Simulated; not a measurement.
A series of calculations on CH2ClGa and related structures

**1. Relaxation**

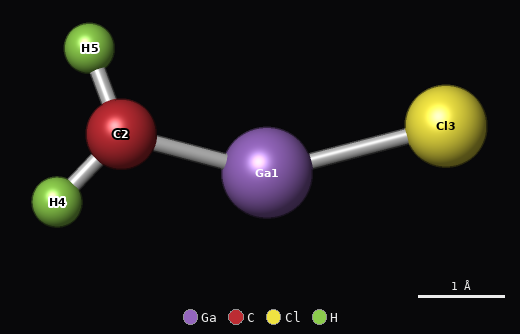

CH2ClGa, before the relaxation. The picture is a ball-and-stick view, seen face on.

It is one of the separated products of a reaction.

Computed with an electronic-structure code, RKS PBE0-D4/def2-TZVP.

Input
```yaml
crystal:
  periodic: [false, false, false]
  atoms:
    - {symbol: Ga, position_ang: [-0.547983, 0.525499, 0.468079]}
    - {symbol: C, position_ang: [-1.756122, -0.280088, -0.604238]}
    - {symbol: Cl, position_ang: [-0.049030, 1.399406, 2.375255]}
    - {symbol: H, position_ang: [-1.404339, -0.625801, -1.573034]}
    - {symbol: H, position_ang: [-2.800396, 0.008159, -0.569227]}
basis:
  gaussian: {orbitals: def2-TZVP}
hamiltonian: {xc: pbe0, dispersion: d4}
relax: {f_tol: 0.005, max_steps: 200}
```

Launched with:
```bash
dft run in.yaml --threads 4 --pin off --events-out ev --progress --plain --max-ram 9574MiB
```

Question: What does the optimiser find from here?

Answer: The energy falls by 0.294 eV in 8 geometry steps. The largest force component goes from 0.87 to 0.0024 eV/Å. Ga1 moves most after the best rigid fit: 0.38 Å. By element the largest moves are Ga 0.38 Å, Cl 0.26 Å, H 0.18 Å, C 0.12 Å. Near-neighbour distances that change, for instance: Ga1–Cl3 2.156 → 2.110 Å, Ga1–C2 1.805 → 1.819 Å, C2–H5 1.084 → 1.092 Å, C2–H4 1.087 → 1.092 Å. Bond angles that change, for instance: C2–Ga1–Cl3 149.4° → 157.8°, Ga1–C2–H5 120.5° → 112.2°, Ga1–C2–H4 117.0° → 112.2°. Among other motions, groups turn about Ga1–C2 by about 70°. Cost: 21 s on 4 threads of Arm Neoverse N1, with other jobs on the host.

Final geometry:

```xyz
5

Ga   -0.8641    0.7109    0.5614
C    -1.8029   -0.3790   -0.5514
Cl    0.1786    1.2968    2.2995
H    -1.2583   -0.5958   -1.4722
H    -2.8111   -0.0058   -0.7404
```

The end point in the same view:

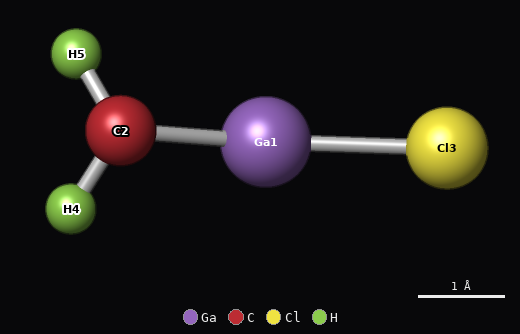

**2. Relaxation**

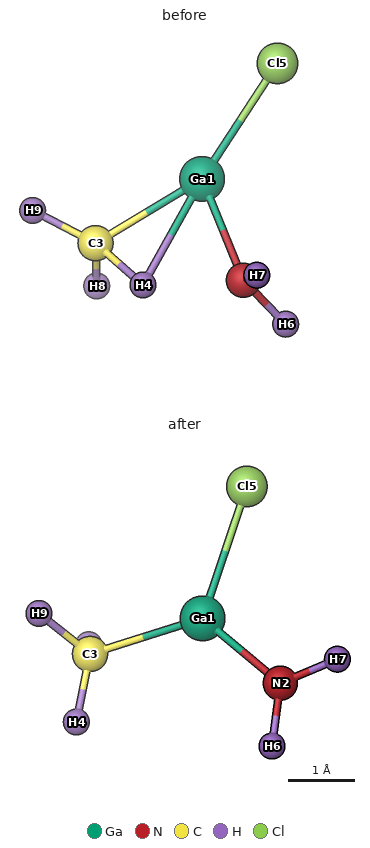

The structure of CH₅ClGaN (started from a transition state, displaced along its imaginary mode) before (top) and after (bottom) a relaxation, at one scale.

The picture is a ball-and-stick view, seen at a tilt.

Theory: RKS PBE0-D4/def2-TZVP. (force threshold 0.005 eV/Å; at most 200 steps)

**What changed between the two?**

The largest move after the best rigid fit is that of H7, 1.34 Å. By element the largest moves are H 1.34 Å, N 0.66 Å, Ga 0.58 Å, Cl 0.53 Å, C 0.24 Å. Some distances before and after: Ga1–H4 1.956 → 2.556 Å, C3–H4 1.213 → 1.090 Å, Ga1–N2 1.924 → 1.804 Å, Ga1–Cl5 2.126 → 2.159 Å. Among the angles between lasting bonds that change: N2–Ga1–C3 84.3° → 128.1°, Ga1–C3–H4 73.4° → 111.5°, C3–Ga1–Cl5 154.3° → 119.7°. The energy falls by 2.363 eV in 38 accepted moves (40 points after the start). The largest force component goes from 2.2 to 0.0024 eV/Å. The line search rejected the trial steps at points 12, 25 of the run, counted from 0.

**3. Reaction**

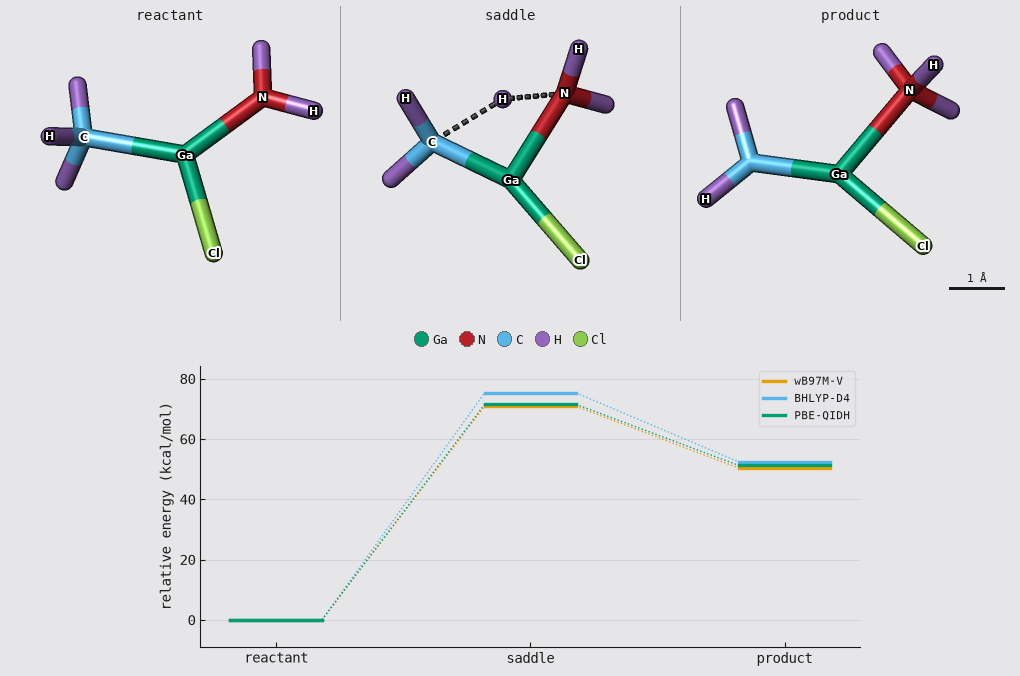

A reaction step of CH$_{5}$ClGaN, with its energy diagram. The picture is a stick view, seen at a tilt. Dashed sticks mark bonds that form or break.

Stationary points at PBE0-D4/def2-TZVP, single-point energies with wB97M-V, BHLYP-D4, PBE-QIDH (def2-TZVPP where no basis is named). The energies are electronic, without zero-point or thermal terms, and both ends are the minima reached downhill from the saddle, with any fragments still in contact.

> Describe the step and its energetics.

From the reactant over the saddle to the product, a bond forms: H–N (3.48 → 1.26 → 1.01 Å). A bond breaks: C–H (1.09 → 1.54 → 3.16 Å). Bonds that stay but change much: Ga–N (1.80 → 2.03 → 2.11 Å). The saddle has one imaginary mode, 1508i cm⁻¹. With wB97M-V the barrier is 70.8 kcal/mol from the reactant and 20.5 kcal/mol from the product, and the product lies 50.3 kcal/mol above the reactant.

```
   level  barrier from the reactant (kcal/mol)  barrier from the product (kcal/mol)  the product less the reactant (kcal/mol)
 wB97M-V                                  70.8                                 20.5                                      50.3
BHLYP-D4                                  75.3                                 22.9                                      52.4
PBE-QIDH                                  71.5                                 20.2                                      51.2
```

**4. Path**

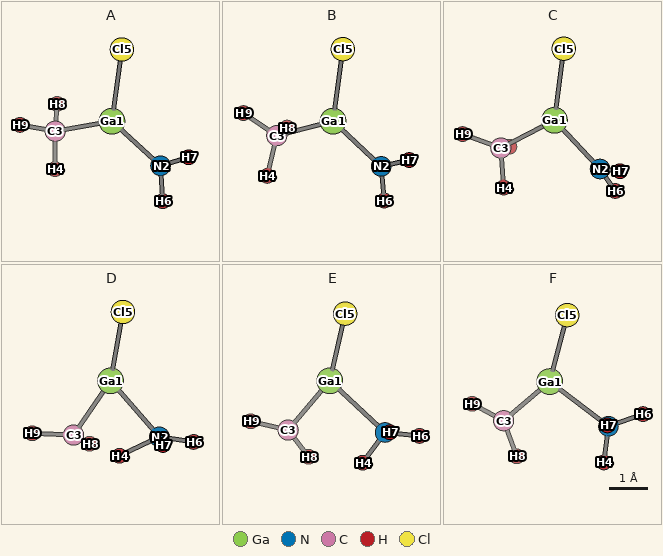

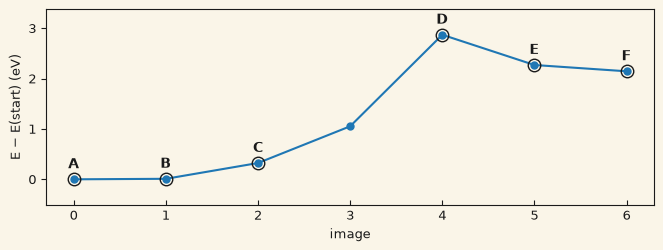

A nudged-elastic-band calculation for CH5ClGaN. Images are numbered from 0 (start) to 6 (end). Frames A to F are images 0, 1, 2, 4, 5, 6. Style: ball-and-stick. Shown at a tilt.

These are results of RKS PBE0-D4/def2-SVP, not measurements. Settings: 5 movable images; climbing image.

**Describe the mechanism and the energy profile.**

The highest point, image 4, lies 2.87 eV above the start and 0.73 eV above the end; the end is at +2.15 eV relative to the start. A hydrogen atom shifts from one atom to another. Breaking: C3–H4 (1.09 → 1.54 at the top → 3.16 Å). Forming: N2–H4 (3.48 → 1.26 at the top → 1.01 Å). The band converged in 22 iterations. The largest component of the band force went from 3.4 to 0.035 eV/Å. The climbing image converged on the top of the path. The largest force component is 0.44 eV/Å at the start and 0.33 eV/Å at the end; unless such forces sit on atoms held in place, that end is no minimum, and the barrier measured from it can be far off.
